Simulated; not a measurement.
## Nudged elastic band of CH7BrSSi (part 2 of 2)

Continued. System: CH7BrSSi. Method: RKS PBE0-D4/def2-SVP. It belongs to a series of runs on one base structure; here: band between the two ends.

Geometry of the input (Å):
```
Si -0.8621  -0.4689  -0.0768
S  0.9115  -1.7067  0.1832
H  -1.9481  -1.2931  -0.6856
H  -1.3123  0.0037  1.2649
C  -0.3408  0.9359  -1.1895
H  1.7836  0.0148  1.4361
Br 2.0695  1.2659  2.1116
H  0.4112  -2.4371  1.2043
H  -1.2009  1.5906  -1.4000
H  0.4414  1.5367  -0.7004
H  0.0470  0.5582  -2.1478
```

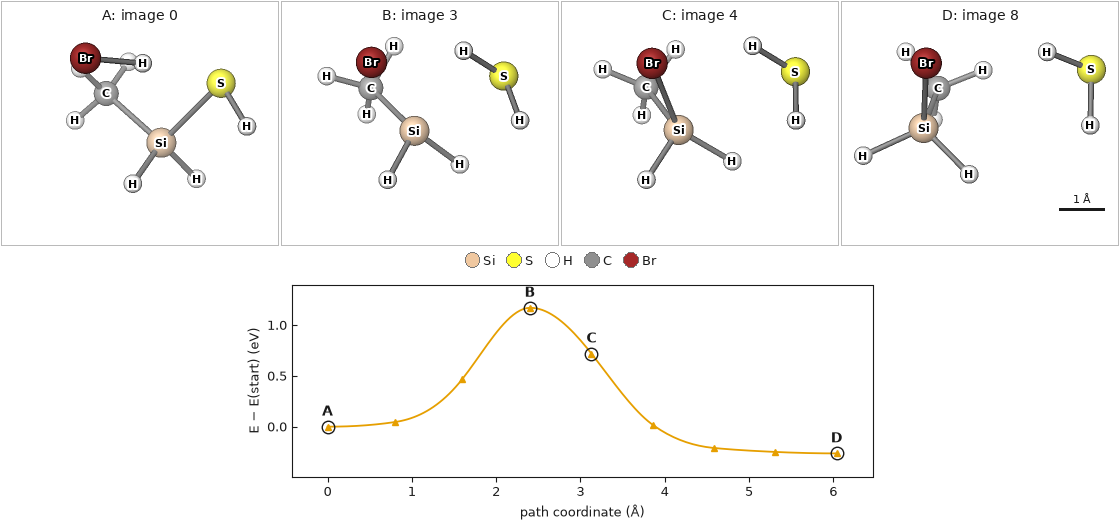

**Figure 1.** Images of the last band (counted from 0; ball-and-stick, seen at a tilt) above the energy along the path; the line is a cubic interpolation that uses the forces. The highest image is number 3, 1.170 eV above the start and 1.434 eV above the end (the climbing image); the end lies 0.263 eV below the start. The path is 6.04 Å long. The band converged in 31 iterations.

```
Total energy: -89878.93494764 eV, -3302.9899371955 hartree
Atom 0 at    -0.633462    -0.062283     0.229618 Å, force     0.009089    -0.003537    -0.004419 eV/Å
Atom 1 at     1.037174    -1.901368     0.271544 Å, force    -0.012621    -0.006679    -0.002728 eV/Å
Atom 2 at    -1.512141    -1.134958    -0.373315 Å, force     0.000073    -0.001011     0.001356 eV/Å
Atom 3 at    -1.412605     0.306336     1.442857 Å, force     0.002708     0.000654     0.004328 eV/Å
Atom 4 at    -0.340505     1.138417    -1.170287 Å, force    -0.017984    -0.011933    -0.011004 eV/Å
Atom 5 at     1.799172    -0.982397     1.019289 Å, force     0.007509     0.007508     0.004132 eV/Å
Atom 6 at     1.404161     1.002652     1.595101 Å, force     0.000101     0.003002     0.004228 eV/Å
Atom 7 at     0.484669    -2.471830     1.366191 Å, force    -0.000603    -0.002813    -0.000535 eV/Å
Atom 8 at    -1.245530     1.195432    -1.795926 Å, force     0.004136     0.005157    -0.001029 eV/Å
Atom 9 at    -0.068503     2.128862    -0.783178 Å, force     0.002637     0.004098     0.001003 eV/Å
Atom 10 at     0.487572     0.781137    -1.801795 Å, force     0.004955     0.005555     0.004669 eV/Å
Dipole moment:    -0.215620    -0.646329    -0.299428 e Å
this run last wrote the band of iteration 31 to [file]; this run last wrote the band within `neb.f_tol` of iteration 30 to [file]
```

## The last band as extended XYZ (Å, eV, eV/Å)
```
11
Properties=species:S:1:pos:R:3:forces:R:3 image=0 energy=-89880.10504
Si   -0.8621   -0.4689   -0.0768    0.0124   0.0054  -0.0031
S     0.9115   -1.7067    0.1832   -0.0124   0.0042   0.0034
H    -1.9481   -1.2931   -0.6856   -0.0006  -0.0014  -0.0022
H    -1.3123    0.0037    1.2649    0.0029  -0.0046   0.0011
C    -0.3408    0.9359   -1.1895    0.0023   0.0084  -0.0019
H     1.7836    0.0148    1.4361    0.0023   0.0055   0.0023
Br    2.0695    1.2659    2.1116   -0.0026  -0.0043  -0.0035
H     0.4112   -2.4371    1.2043    0.0032  -0.0090   0.0048
H    -1.2009    1.5906   -1.4000    0.0034   0.0003  -0.0013
H     0.4414    1.5367   -0.7004   -0.0076  -0.0062  -0.0053
H     0.0470    0.5582   -2.1478   -0.0032   0.0017   0.0058
11
Properties=species:S:1:pos:R:3:forces:R:3 image=1 energy=-89880.05960
Si   -0.8404   -0.4208   -0.0237   -0.0190  -0.0261  -0.0217
S     0.8675   -1.7714    0.1525   -0.0103   0.0120  -0.0116
H    -1.9740   -1.2098   -0.5859   -0.0426  -0.0055  -0.0181
H    -1.2163    0.0568    1.3391    0.0067  -0.0241  -0.0126
C    -0.3373    0.9732   -1.1677   -0.0021  -0.0156   0.0027
H     1.7953   -0.1249    1.3060    0.0057   0.0681   0.0255
Br    2.0265    1.1506    1.9709    0.0575   0.0318   0.0415
H     0.3989   -2.4379    1.2316   -0.0102   0.0019  -0.0169
H    -1.2240    1.3470   -1.7024    0.0014   0.0289   0.0135
H     0.1114    1.8027   -0.6017    0.0326  -0.0445   0.0162
H     0.3924    0.6345   -1.9186   -0.0197  -0.0269  -0.0185
11
Properties=species:S:1:pos:R:3:forces:R:3 image=2 energy=-89879.63554
Si   -0.7263   -0.2773    0.0941   -0.1216  -0.3117  -0.1954
S     0.8958   -1.8378    0.2170   -0.2172   0.0839  -0.0915
H    -1.7622   -1.1658   -0.4778   -0.3646  -0.0375  -0.1464
H    -1.2473    0.2046    1.4087    0.2445  -0.1441  -0.0395
C    -0.3228    1.0634   -1.1609    0.0179  -0.1089   0.0284
H     1.7683   -0.4832    1.1742   -0.0373   0.7259   0.2293
Br    1.7350    0.9587    1.7298    0.4869  -0.0875   0.1683
H     0.4326   -2.4463    1.3329   -0.0847   0.0314  -0.0483
H    -1.2212    1.1987   -1.7858    0.0404   0.0097   0.0122
H    -0.0517    2.0289   -0.7095    0.0131  -0.1366   0.1069
H     0.4999    0.7561   -1.8227    0.0226  -0.0245  -0.0239
11
Properties=species:S:1:pos:R:3:forces:R:3 image=3 energy=-89878.93492
Si   -0.6335   -0.0623    0.2296    0.0091  -0.0035  -0.0044
S     1.0372   -1.9014    0.2715   -0.0126  -0.0067  -0.0027
H    -1.5121   -1.1350   -0.3733    0.0001  -0.0010   0.0014
H    -1.4126    0.3063    1.4429    0.0027   0.0007   0.0043
C    -0.3405    1.1384   -1.1703   -0.0180  -0.0119  -0.0110
H     1.7992   -0.9824    1.0193    0.0075   0.0075   0.0041
Br    1.4042    1.0027    1.5951    0.0001   0.0030   0.0042
H     0.4847   -2.4718    1.3662   -0.0006  -0.0028  -0.0005
H    -1.2455    1.1954   -1.7959    0.0041   0.0052  -0.0010
H    -0.0685    2.1289   -0.7832    0.0026   0.0041   0.0010
H     0.4876    0.7811   -1.8018    0.0050   0.0056   0.0047
11
Properties=species:S:1:pos:R:3:forces:R:3 image=4 energy=-89879.38560
Si   -0.6767    0.1446    0.3155   -0.0768   0.2998   0.1314
S     1.2895   -2.1735    0.2547    0.3559  -0.4353  -0.0330
H    -1.2814   -1.1377   -0.1868    0.3290   0.0216   0.2888
H    -1.6336    0.5307    1.3796   -0.3166   0.3449  -0.0902
C    -0.3845    1.2019   -1.1844   -0.0445   0.0884  -0.0085
H     1.8983   -1.1778    0.9500    0.1604  -0.2795  -0.0833
Br    1.1679    0.9059    1.5998   -0.3282  -0.1573  -0.0252
H     0.5393   -2.5095    1.3280    0.0636  -0.0515  -0.0457
H    -1.2749    1.2317   -1.8283   -0.0386   0.0587  -0.0551
H    -0.0937    2.2094   -0.8628   -0.0495   0.1266  -0.1304
H     0.4497    0.7743   -1.7651   -0.0547  -0.0164   0.0511
11
Properties=species:S:1:pos:R:3:forces:R:3 image=5 energy=-89880.08703
Si   -0.7613    0.3090    0.3696   -0.0778   0.1511   0.0542
S     1.5255   -2.4350    0.2753    0.1896  -0.2615   0.0172
H    -1.0321   -1.1216    0.0574    0.2170   0.0251   0.2304
H    -1.8754    0.7660    1.2359   -0.2091   0.2368  -0.1245
C    -0.4319    1.2507   -1.2005   -0.0187   0.0326   0.0016
H     1.9852   -1.3050    0.8606    0.0759  -0.1274  -0.0904
Br    1.0136    0.8174    1.6882   -0.1251  -0.0885   0.0736
H     0.6159   -2.5909    1.2625    0.0617  -0.0785  -0.0680
H    -1.3043    1.2465   -1.8706   -0.0198   0.0350  -0.0244
H    -0.1500    2.2830   -0.9536   -0.0540   0.0874  -0.0932
H     0.4151    0.7799   -1.7247   -0.0397  -0.0120   0.0235
11
Properties=species:S:1:pos:R:3:forces:R:3 image=6 energy=-89880.31506
Si   -0.8595    0.4371    0.4429   -0.0092   0.0212   0.0086
S     1.7248   -2.5176    0.1592    0.0256  -0.0178  -0.0211
H    -1.0484   -1.0341    0.3281   -0.0031   0.0117   0.0373
H    -2.0696    1.0422    1.0655   -0.0268   0.0425  -0.0189
C    -0.4260    1.2259   -1.1898    0.0029  -0.0088   0.0058
H     2.0906   -1.3721    0.7747    0.0134  -0.0096  -0.0106
Br    0.8155    0.8207    1.8940   -0.0216   0.0005   0.0259
H     0.7896   -2.7608    1.1012    0.0170  -0.0261  -0.0170
H    -1.2783    1.1552   -1.8843    0.0032  -0.0107  -0.0036
H    -0.1759    2.2878   -1.0488   -0.0034   0.0029  -0.0139
H     0.4372    0.7157   -1.6424    0.0019  -0.0059   0.0075
11
Properties=species:S:1:pos:R:3:forces:R:3 image=7 energy=-89880.35408
Si   -0.9363    0.4853    0.5201   -0.0048   0.0051   0.0048
S     1.7893   -2.2978   -0.0621    0.0031   0.0114  -0.0118
H    -1.2297   -0.9743    0.5239   -0.0099   0.0032   0.0114
H    -2.1333    1.2293    1.0062   -0.0014   0.0110  -0.0029
C    -0.3664    1.0988   -1.1449    0.0056  -0.0082   0.0036
H     2.0869   -1.2691    0.7614   -0.0013   0.0037  -0.0008
Br    0.6726    0.8490    2.0479   -0.0061   0.0022   0.0077
H     0.8834   -2.7859    0.8110    0.0042  -0.0030  -0.0160
H    -1.1833    0.9999   -1.8780    0.0031  -0.0094  -0.0006
H    -0.0747    2.1582   -1.0895    0.0047  -0.0055  -0.0025
H     0.4915    0.5067   -1.4958    0.0028  -0.0106   0.0071
11
Properties=species:S:1:pos:R:3:forces:R:3 image=8 energy=-89880.36850
Si   -0.9804    0.5367    0.5891    0.0004   0.0047   0.0038
S     1.9350   -2.0924   -0.1801   -0.0003   0.0013   0.0010
H    -1.3678   -0.8987    0.6989    0.0005  -0.0007  -0.0003
H    -2.1376    1.3893    0.9847   -0.0015  -0.0016  -0.0030
C    -0.3295    0.9688   -1.1015   -0.0038   0.0015  -0.0022
H     1.9634   -1.1903    0.8265    0.0008   0.0006  -0.0004
Br    0.6086    0.9002    2.1375    0.0026  -0.0009   0.0014
H     0.9151   -2.7670    0.3901   -0.0013  -0.0019  -0.0015
H    -1.1326    0.8560   -1.8478    0.0016  -0.0007   0.0000
H     0.0312    2.0076   -1.1299    0.0000  -0.0017   0.0001
H     0.4947    0.2899   -1.3674    0.0010  -0.0004   0.0009
```

## Summary

| quantity | value |
| --- | --- |
| outcome | converged |
| highest image above the start | 1.170 eV |
| highest image above the end | 1.434 eV |
| wall time | 8.5 min (CPU time 16 min) |
| peak memory | 0.32 GiB |

## Remarks

Whether the highest image is a saddle point, and of what order, was not checked.

Hardware used: 2 threads of Intel Xeon Platinum 8488C (Sapphire Rapids). The host was shared with other jobs. The program was a development build.
